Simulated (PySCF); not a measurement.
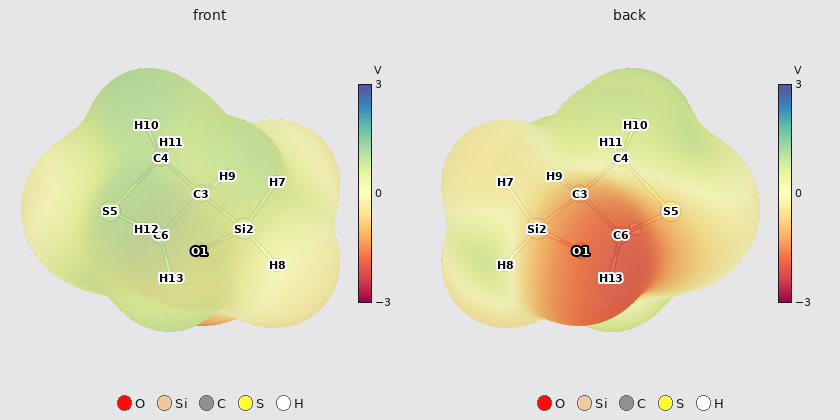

Figure. C₃H₇OSSi (SMILES [O][SiH2]C1CSC1) (doublet). The electrostatic potential painted on the density surface at 0.001 e/bohr³, seen from the front and from behind; red is negative and blue positive.

Geometry: GFN2-xTB.

Method: PySCF, UKS B3LYP, pcH-1 on C H O S Si, non-relativistic, mean-field spin-orbit, GIAO.

The calculation's input:

```
{"job": {"kind": "epr", "basis": "pcH-1"}, "charge": 0, "multiplicity": 2}
O      1.195831     0.923226    -1.596925
Si     1.598691     0.581937    -0.161898
C     -0.079318    -0.217006     0.577850
C     -1.180081     0.756370     0.257017
S     -1.541667    -0.079054    -1.313378
C     -0.510592    -1.267312    -0.408407
H      1.790626     1.637822     0.839220
H      2.512475    -0.530719     0.119143
H      0.051862    -0.513911     1.612930
H     -2.039150     0.678453     0.927438
H     -0.915875     1.802278     0.128382
H     -1.139081    -2.044932     0.031982
H      0.251890    -1.726666    -1.031083
```

Launched as:

```sh
OMP_NUM_THREADS=1 python probes_run.py task.json out
```

Question: Which sites attract a positive test charge, and which a negative one?

Answer: A positive charge is drawn to the negative regions and a negative charge to the positive ones. The most negative region (about −2.1 V) lies over O1, the most positive (about +1.0 V) over H10 and H12. O1 is a likely acceptor of a hydrogen bond.

Timing: the PySCF run behind this (13 atoms in its input) took 70 s (wall time) on one thread of Arm Neoverse V2, with a peak memory of 0.87 GiB. The host was shared, so the time is rough.
